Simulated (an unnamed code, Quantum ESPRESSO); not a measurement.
# 2H-WTe2, layer by layer, part 2 of 9

Wanted: polarisability and band edges of 2H-WTe2, layer by layer.

Quantum ESPRESSO 7.5; plane-wave DFT, PBE, GBRV ultrasoft pseudopotentials; geometry by the unnamed code with PAW datasets.

So far: Starting point; Geometry from the unnamed code, 1 layer.

**3. Ground state, 1 layer: no field**

The zero-field run is the reference. tefield and dipfield are on already, so that all runs share k-points and boundary.

Level of this step: plane-wave DFT, PBE, GBRV ultrasoft pseudopotentials (Quantum ESPRESSO 7.5).

File n1.f0.in:

```
&control
  prefix = 'n1.f0'
  outdir = './out'
  pseudo_dir = './pseudo'
  calculation = 'scf'
  tprnfor = .true.
  tefield = .true.
  dipfield = .true.
/
&system
  ibrav = 0
  nat = 3
  ntyp = 2
  ecutwfc = 40
  ecutrho = 200
  occupations = 'smearing'
  smearing = 'fd'
  degauss = 0.004
  edir = 3
  emaxpos = 0.97
  eopreg = 0.04
  eamp = 0.0
  nbnd = 17
/
&electrons
  conv_thr = 1e-09
  mixing_beta = 0.4
  electron_maxstep = 120
  mixing_mode = 'plain'
/
ATOMIC_SPECIES
  Te  127.6000  te_pbe_v1.uspp.F.UPF
  W   183.8400  w_pbe_v1.2.uspp.F.UPF
CELL_PARAMETERS angstrom
  3.55834960945973 -0.00000000000000 -0.00000000000000
  -1.77917480472987 3.08162115733857 0.00000000000000
  -0.00000000000000 0.00000000000000 20.98363184380000
ATOMIC_POSITIONS crystal
  Te  0.333333333333 0.666666666667 0.413547361732
  W   -0.000000000000 -0.000000000000 0.499999994348
  Te  0.333333333333 0.666666666667 0.586452643920
K_POINTS automatic
  12 12 1 0 0 0
```

On the command line:

```bash
$ OMP_NUM_THREADS=1 mpirun -n 4 pw.x -nk 4 -in n1.f0.in > n1.f0.out
```

The log of the run:

```text
Program PWSCF v.7.5 starts
[citation notice left out]

     Parallel version (MPI & OpenMP), running on       4 processor cores
     Number of MPI processes:                 4
     Threads/MPI process:                     1

     MPI processes distributed on     1 nodes
[...]
Current dimensions of program PWSCF are:
     Max number of different atomic species (ntypx) = 10
     Max number of k-points (npk) =  40000
     Max angular momentum in pseudopotentials (lmaxx) =  4
     Presently no symmetry can be used with electric field

     K-points division:     npool     =       4
     Subspace diagonalization in iterative solution of the eigenvalue problem:
     a serial algorithm will be used

     G-vector sticks info
     --------------------
     sticks:   dense  smooth     PW     G-vecs:    dense   smooth      PW
     Sum         625     499    163                74027    53241   10081

     Using Slab Decomposition

     bravais-lattice index     =            0
     lattice parameter (alat)  =       6.7243  a.u.
     unit-cell volume          =    1552.7628 (a.u.)^3
     number of atoms/cell      =            3
     number of atomic types    =            2
     number of electrons       =        26.00
     number of Kohn-Sham states=           17
     kinetic-energy cutoff     =      40.0000  Ry
     charge density cutoff     =     200.0000  Ry
     scf convergence threshold =      1.0E-09
     mixing beta               =       0.4000
     number of iterations used =            8  plain     mixing
     Exchange-correlation= SLA  PW   PBE  PBE
                           (   1   4   3   4   0   0   0)

     celldm(1)=   6.724306  celldm(2)=   0.000000  celldm(3)=   0.000000
     celldm(4)=   0.000000  celldm(5)=   0.000000  celldm(6)=   0.000000

     crystal axes: (cart. coord. in units of alat)
               a(1) = (   1.000000  -0.000000  -0.000000 )
               a(2) = (  -0.500000   0.866025   0.000000 )
               a(3) = (  -0.000000   0.000000   5.897012 )

     reciprocal axes: (cart. coord. in units 2 pi/alat)
               b(1) = (  1.000000  0.577350  0.000000 )
               b(2) = (  0.000000  1.154701  0.000000 )
               b(3) = (  0.000000  0.000000  0.169577 )

     PseudoPot. # 1 for Te read from file:
     ./pseudo/te_pbe_v1.uspp.F.UPF
     Pseudo is Ultrasoft + core correction, Zval =  6.0
     Generated by new atomic code, or converted to UPF format
     Using radial grid of  891 points,  5 beta functions with:
                l(1) =   0
                l(2) =   0
                l(3) =   1
                l(4) =   1
                l(5) =   2
     Q(r) pseudized with  6 coefficients,  rinner =    1.800   1.800   1.800
                                                       1.800   1.800

     PseudoPot. # 2 for W  read from file:
     ./pseudo/w_pbe_v1.2.uspp.F.UPF
     Pseudo is Ultrasoft + core correction, Zval = 14.0
     Generated by new atomic code, or converted to UPF format
     Using radial grid of  923 points,  8 beta functions with:
                l(1) =   0
                l(2) =   0
                l(3) =   0
                l(4) =   1
                l(5) =   1
                l(6) =   2
                l(7) =   2
                l(8) =   3
     Q(r) pseudized with  6 coefficients,  rinner =    1.350   1.350   1.350
                                                       1.350   1.350   1.350
                                                       1.350

     atomic species   valence    mass     pseudopotential
     Te                6.00   127.60000     Te( 1.00)
     W                14.00   183.84000     W ( 1.00)

     No symmetry found

   Cartesian axes

     site n.     atom                  positions (alat units)
         1        Te     tau(   1) = (  -0.0000000   0.5773503   2.4386939  )
         2        W      tau(   2) = (   0.0000000   0.0000000   2.9485062  )
         3        Te     tau(   3) = (  -0.0000000   0.5773503   3.4583185  )

     number of k points=    74  Fermi-Dirac smearing, width (Ry)=  0.0040
                       cart. coord. in units 2pi/alat
        k(    1) = (   0.0000000   0.0000000   0.0000000), wk =   0.0138889
        k(    2) = (   0.0000000   0.0962250   0.0000000), wk =   0.0277778
        k(    3) = (   0.0000000   0.1924501   0.0000000), wk =   0.0277778
        k(    4) = (   0.0000000   0.2886751   0.0000000), wk =   0.0277778
        k(    5) = (   0.0000000   0.3849002   0.0000000), wk =   0.0277778
        k(    6) = (   0.0000000   0.4811252   0.0000000), wk =   0.0277778
        k(    7) = (   0.0000000  -0.5773503   0.0000000), wk =   0.0138889
        k(    8) = (   0.0833333   0.0481125   0.0000000), wk =   0.0277778
        k(    9) = (   0.0833333   0.1443376   0.0000000), wk =   0.0277778
        k(   10) = (   0.0833333   0.2405626   0.0000000), wk =   0.0277778
[...]
k(   74) = (  -0.5000000  -0.8660254   0.0000000), wk =   0.0138889

     Dense  grid:    74027 G-vectors     FFT dimensions: (  32,  32, 180)

     Smooth grid:    53241 G-vectors     FFT dimensions: (  27,  27, 160)

     Initial potential from superposition of free atoms

     starting charge      25.8992, renormalised to      26.0000

     negative rho (up, down):  6.618E-02 0.000E+00

     Adding external electric field

     Computed dipole along edir(3) :
        Dipole               -0.0000 Ry au,         -0.0000 Debye
        Dipole field         -0.0000 Ry au,

        Potential amp.        0.0000 Ry
        Total length         38.0672 bohr

     Starting wfcs are   21 randomized atomic wfcs

     Self-consistent Calculation

     iteration #  1     ecut=    40.00 Ry     beta= 0.40
     Davidson diagonalization with overlap
     ethr =  1.00E-02,  avg # of iterations =  2.0

     Threshold (ethr) on eigenvalues was too large:
     Diagonalizing with lowered threshold

     Davidson diagonalization with overlap
     ethr =  4.90E-04,  avg # of iterations =  1.2

     negative rho (up, down):  6.746E-02 0.000E+00

     Adding external electric field

     Computed dipole along edir(3) :
        Dipole                0.0000 Ry au,          0.0000 Debye
        Dipole field          0.0000 Ry au,

        Potential amp.       -0.0000 Ry
        Total length         38.0672 bohr

     total energy              =    -212.10105585 Ry
     estimated scf accuracy    <       0.13849289 Ry

     iteration #  2     ecut=    40.00 Ry     beta= 0.40
[...]
negative rho (up, down):  6.751E-02 0.000E+00

[...]
Dipole                0.0000 Ry au,          0.0001 Debye
[...]
total energy              =    -212.10673266 Ry
     estimated scf accuracy    <       0.27260435 Ry

     iteration #  3     ecut=    40.00 Ry     beta= 0.40
[...]
negative rho (up, down):  6.868E-02 0.000E+00

[...]
Dipole                0.0001 Ry au,          0.0003 Debye
[...]
total energy              =    -212.14081321 Ry
     estimated scf accuracy    <       0.00842939 Ry

     iteration #  4     ecut=    40.00 Ry     beta= 0.40
[...]
negative rho (up, down):  6.925E-02 0.000E+00

[...]
Dipole               -0.0005 Ry au,         -0.0012 Debye
[...]
total energy              =    -212.14156948 Ry
     estimated scf accuracy    <       0.00103915 Ry

     iteration #  5     ecut=    40.00 Ry     beta= 0.40
[...]
negative rho (up, down):  6.936E-02 0.000E+00

[...]
Dipole                0.0022 Ry au,          0.0055 Debye
[...]
total energy              =    -212.14175256 Ry
     estimated scf accuracy    <       0.00028526 Ry

     iteration #  6     ecut=    40.00 Ry     beta= 0.40
[...]
negative rho (up, down):  6.935E-02 0.000E+00

[...]
Dipole               -0.0016 Ry au,         -0.0040 Debye
[...]
total energy              =    -212.14180074 Ry
     estimated scf accuracy    <       0.00003041 Ry

     iteration #  7     ecut=    40.00 Ry     beta= 0.40
[...]
negative rho (up, down):  6.926E-02 0.000E+00

[...]
Dipole               -0.0001 Ry au,         -0.0002 Debye
[...]
total energy              =    -212.14180339 Ry
     estimated scf accuracy    <       0.00002313 Ry

     iteration #  8     ecut=    40.00 Ry     beta= 0.40
[...]
negative rho (up, down):  6.922E-02 0.000E+00

[...]
Dipole                0.0001 Ry au,          0.0004 Debye
[...]
total energy              =    -212.14180565 Ry
     estimated scf accuracy    <       0.00000076 Ry

     iteration #  9     ecut=    40.00 Ry     beta= 0.40
[...]
negative rho (up, down):  6.917E-02 0.000E+00

[...]
Dipole               -0.0000 Ry au,         -0.0001 Debye
[...]
total energy              =    -212.14180595 Ry
     estimated scf accuracy    <       0.00000010 Ry

     iteration # 10     ecut=    40.00 Ry     beta= 0.40
[...]
negative rho (up, down):  6.917E-02 0.000E+00

[...]
Dipole               -0.0000 Ry au,         -0.0000 Debye
[...]
total energy              =    -212.14180597 Ry
     estimated scf accuracy    <       0.00000003 Ry

     iteration # 11     ecut=    40.00 Ry     beta= 0.40
[...]
negative rho (up, down):  6.917E-02 0.000E+00

[...]
Dipole                0.0000 Ry au,          0.0000 Debye
[...]
total energy              =    -212.14180597 Ry
     estimated scf accuracy    <          8.3E-09 Ry

     iteration # 12     ecut=    40.00 Ry     beta= 0.40
[...]
negative rho (up, down):  6.917E-02 0.000E+00

[...]
Dipole               -0.0000 Ry au,         -0.0001 Debye
[...]
End of self-consistent calculation

          k = 0.0000 0.0000 0.0000 (  6643 PWs)   bands (ev):

   -73.7746 -37.9730 -37.9313 -37.9313 -12.7680 -11.6097  -5.3470  -1.7396
    -1.5735  -1.5735  -0.6644  -0.6644  -0.2438   3.2710   3.2710   3.5220
     3.5220

          k = 0.0000 0.0962 0.0000 (  6643 PWs)   bands (ev):

   -73.7744 -37.9717 -37.9377 -37.9329 -12.6687 -11.5449  -5.2321  -1.8857
    -1.8462  -1.4924  -0.8123  -0.6675  -0.2537   2.9269   2.9508   3.3257
     3.3947

          k = 0.0000 0.1925 0.0000 (  6632 PWs)   bands (ev):

   -73.7738 -37.9684 -37.9551 -37.9370 -12.3801 -11.3574  -4.9060  -2.5477
    -2.2698  -1.2648  -1.1649  -0.8396  -0.3513   2.1890   2.5331   2.8877
     3.6620

          k = 0.0000 0.2887 0.0000 (  6636 PWs)   bands (ev):

   -73.7731 -37.9789 -37.9638 -37.9427 -11.9334 -11.0711  -4.4556  -3.4469
    -2.8842  -1.5658  -1.1797  -0.9421  -0.6261   1.8205   2.4448   2.6195
     3.9059

          k = 0.0000 0.3849 0.0000 (  6638 PWs)   bands (ev):

   -73.7723 -38.0026 -37.9590 -37.9486 -11.3959 -10.7370  -4.6103  -3.7588
    -3.6418  -1.9064  -1.4265  -0.8791  -0.6142   1.8552   2.1403   3.0190
     4.0536

          k = 0.0000 0.4811 0.0000 (  6642 PWs)   bands (ev):

   -73.7717 -38.0200 -37.9555 -37.9528 -10.9047 -10.4481  -5.3599  -4.2687
    -3.4662  -2.1289  -1.5388  -0.8415  -0.3850   2.0131   2.0707   3.4318
     3.7273

[...]
the Fermi energy is     0.8067 ev

!    total energy              =    -212.14180597 Ry
     estimated scf accuracy    <          2.7E-10 Ry
     smearing contrib. (-TS)   =      -0.00000018 Ry
     internal energy E=F+TS    =    -212.14180579 Ry

     The total energy is F=E-TS. E is the sum of the following terms:
     one-electron contribution =    -906.66106083 Ry
     hartree contribution      =     453.54105402 Ry
     xc contribution           =     -70.15346089 Ry
     ewald contribution        =     311.13166190 Ry
     electric field correction =       0.00000000 Ry

     convergence has been achieved in  12 iterations

     negative rho (up, down):  6.917E-02 0.000E+00

     Forces acting on atoms (cartesian axes, Ry/au):

     atom    1 type  1   force =    -0.00000002   -0.00000008   -0.00486191
     atom    2 type  2   force =    -0.00000000    0.00000015    0.00000246
     atom    3 type  1   force =     0.00000002   -0.00000006    0.00485946

     Total force =     0.006874     Total SCF correction =     0.000036

[...]
=------------------------------------------------------------------------------=
   JOB DONE.
=------------------------------------------------------------------------------=
```

This step gave:

| Quantity | Value |
| --- | --- |
| free energy | -2886.3363 eV |
| Fermi energy | 0.8067 eV |
| dipole along the normal | -2.08e-5 e·Å |
| valence top, on the run's zero | 0.2772 eV |
| conduction bottom, on the run's zero | 1.333 eV |
| gap by band count | 1.055 eV |

The run needed 12 iterations to bring the estimated error under 1e-09 Ry; the largest force on any atom, held or free, is 0.13 eV/Å.

**4. Electrostatic potential, 1 layer**

plot_num = 11 writes the bare and Hartree potential. It leaves out exchange and correlation, which fade slowly, so it flattens close to the surface.

File n1.f0.pot.in:

```
&inputpp
  prefix = 'n1.f0'
  outdir = './out'
  filplot = 'n1.f0.pot.dat'
  plot_num = 11
/
```

On the command line:

```bash
$ OMP_NUM_THREADS=1 mpirun -n 4 pp.x -in n1.f0.pot.in > n1.f0.pot.out
```

The log of the run:

```text
[banner, memory and clock lines left out]
Program POST-PROC v.7.5 starts

          URL

     ./out/n1.f0.save/

     IMPORTANT: XC functional enforced from input :
     Exchange-correlation= PBE
                           (   1   4   3   4   0   0   0)
     Any further DFT definition will be discarded
     Please, verify this is what you really want

     negative rho (up, down):  6.917E-02 0.000E+00

     Adding external electric field

     Computed dipole along edir(3) :
        Dipole               -0.0000 Ry au,         -0.0001 Debye
        Dipole field         -0.0000 Ry au,

        Potential amp.        0.0000 Ry
        Total length         38.0672 bohr

     Calling punch_plot, plot_num =  11

     Adding external electric field

     Computed dipole along edir(3) :
        Dipole               -0.0000 Ry au,         -0.0001 Debye
        Dipole field         -0.0000 Ry au,

        Potential amp.        0.0000 Ry
        Total length         38.0672 bohr

     Writing data to file  n1.f0.pot.dat
     Message from routine chdens:
     namelist plot not found or invalid, exiting
```

Read from the output:

| Item | Value |
| --- | --- |
| slope of the potential above | 9.71e-5 eV/Å |
| upper vacuum line continued to the top atoms, over the valence top | 4.642 eV |
| slope of the potential below | -7.93e-5 eV/Å |
| lower vacuum line continued to the bottom atoms, over the valence top | 4.642 eV |
| vacuum level at the upper face over the valence top of the mesh | 4.643 eV |
| vacuum level at the lower face over the valence top of the mesh | 4.642 eV |

Electrostatic potential energy of an electron, with the sawtooth; zero at the highest filled level of the SCF mesh. Potential energy, planar mean against z:

| z (Å) | potential energy, planar mean (eV) |
| --- | --- |
| 0 | 4.64 |
| 2 | 4.64 |
| 4 | 4.64 |
| 6 | 4.60 |
| 8 | 4.43 |
| 10 | -6.80 |
| 12 | 16.3 |
| 14 | 4.06 |
| 16 | 4.64 |
| 18 | 4.64 |
| 20 | 4.64 |

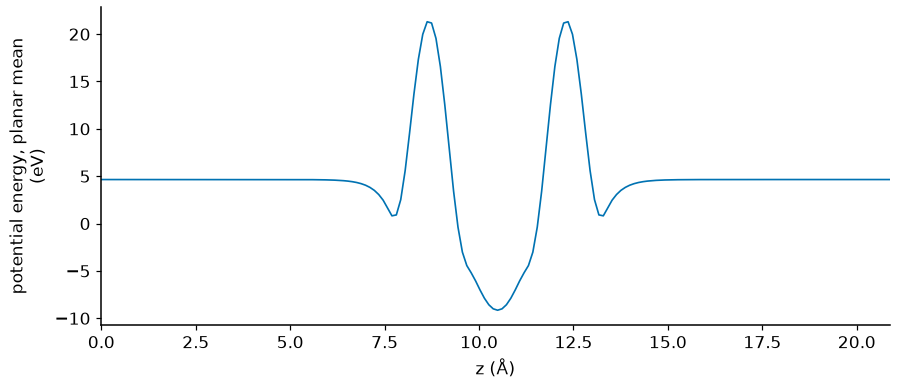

Potential energy, planar mean, plotted against z.

**5. SCF with pw.x, 1 layer: field 0.1 V/Å**

eamp is the field in Hartree atomic units (1 a.u. = 51.42 V/Å). With dipfield on, it is the field in the vacuum beside an isolated sheet. The run starts from the density of the one before.

n1.f1.in, as its differences from the input of step 3:

```diff
@@ -1,3 +1,3 @@
 &control
-  prefix = 'n1.f0'
+  prefix = 'n1.f1'
   outdir = './out'
@@ -21,3 +21,3 @@
   eopreg = 0.04
-  eamp = 0.0
+  eamp = 0.00194469
   nbnd = 17
@@ -29,2 +29,3 @@
   mixing_mode = 'plain'
+  startingpot = 'file'
 /
```

On the command line:

```bash
$ cp -r out/n1.f0.save out/n1.f1.save
$ OMP_NUM_THREADS=1 mpirun -n 4 pw.x -nk 4 -in n1.f1.in > n1.f1.out
```

The log of the run:

```text
[banner, memory and clock lines left out]
Program PWSCF v.7.5 starts
[...]
number of electrons       =        26.00
     number of Kohn-Sham states=           17
     kinetic-energy cutoff     =      40.0000  Ry
     charge density cutoff     =     200.0000  Ry
[...]
number of k points=    74  Fermi-Dirac smearing, width (Ry)=  0.0040
[...]
Dense  grid:    74027 G-vectors     FFT dimensions: (  32,  32, 180)
[...]
The initial density is read from file :
[...]
negative rho (up, down):  6.917E-02 0.000E+00
[...]
Starting wfcs are   21 randomized atomic wfcs
[...]
negative rho (up, down):  6.925E-02 0.000E+00
[...]
estimated scf accuracy    <       0.01484520 Ry
[...]
negative rho (up, down):  6.925E-02 0.000E+00
[...]
estimated scf accuracy    <       0.20486274 Ry
[...]
negative rho (up, down):  6.925E-02 0.000E+00
[...]
estimated scf accuracy    <       0.00010117 Ry
[...]
negative rho (up, down):  6.924E-02 0.000E+00
[...]
estimated scf accuracy    <       0.00004686 Ry
[...]
negative rho (up, down):  6.923E-02 0.000E+00
[...]
estimated scf accuracy    <       0.00001280 Ry
[...]
negative rho (up, down):  6.920E-02 0.000E+00
[...]
estimated scf accuracy    <       0.00000013 Ry
[...]
negative rho (up, down):  6.919E-02 0.000E+00
[...]
estimated scf accuracy    <       0.00000003 Ry
[...]
negative rho (up, down):  6.917E-02 0.000E+00
[...]
estimated scf accuracy    <          8.3E-09 Ry
[...]
negative rho (up, down):  6.917E-02 0.000E+00
[...]
estimated scf accuracy    <          2.2E-09 Ry
[...]
negative rho (up, down):  6.917E-02 0.000E+00
[...]
Computed dipole along edir(3) :
        Dipole                0.0721 Ry au,          0.1832 Debye
        Dipole field          0.0006 Ry au,
        E field amplitude [Ha a.u.]:  1.9447E-03
        Potential amp.        0.1036 Ry
        Total length         38.0672 bohr
[...]
the Fermi energy is     0.8208 ev
!    total energy              =    -212.14194642 Ry
     estimated scf accuracy    <          7.4E-10 Ry
     smearing contrib. (-TS)   =      -0.00000018 Ry
     internal energy E=F+TS    =    -212.14194624 Ry
[...]
one-electron contribution =    -906.65990340 Ry
     hartree contribution      =     453.53996614 Ry
     xc contribution           =     -70.15343254 Ry
     ewald contribution        =     311.13166190 Ry
     electric field correction =      -0.00023834 Ry
     convergence has been achieved in  10 iterations
     negative rho (up, down):  6.917E-02 0.000E+00
[...]
Total force =     0.006911     Total SCF correction =     0.000148
[...]
```

This step gave:

```
free energy                          : -2886.3382 eV
Fermi energy                         : 0.8208 eV
dipole along the normal              : 0.03814 e·Å
valence top, on the run's zero       : 0.2913 eV
conduction bottom, on the run's zero : 1.347 eV
```

**6. Potential by pp.x, 1 layer**

File n1.f1.pot.in:

```
&inputpp
  prefix = 'n1.f1'
  outdir = './out'
  filplot = 'n1.f1.pot.dat'
  plot_num = 11
/
```

On the command line:

```bash
$ OMP_NUM_THREADS=1 mpirun -n 4 pp.x -in n1.f1.pot.in > n1.f1.pot.out
```

Numbers from this step:

| Item | Value |
| --- | --- |
| slope of the potential above | 0.1001 eV/Å |
| upper vacuum line continued to the top atoms, over the valence top | 4.509 eV |
| slope of the potential below | 0.09990 eV/Å |
| lower vacuum line continued to the bottom atoms, over the valence top | 4.776 eV |

The slope in the vacuum is 0.100 eV/Å for an applied 0.10 V/Å, as it should be.

(Part 2 of 9 ends here.)

[Logs are printed without paths, hosts, clocks, repeated set-up lines and the standing remarks that a program may print on its own settings, such as how far it seeks lower states.]

[Hosts, paths, dates, database ids (printed as entryN), source tags and the programs' standing remarks are cut or masked in the printed files.]

[Maps of the electrostatic potential energy from the unnamed code leave out the sawtooth potential of an applied field or a dipole correction, so their vacuum need not be flat; planar profiles and work functions include it.]
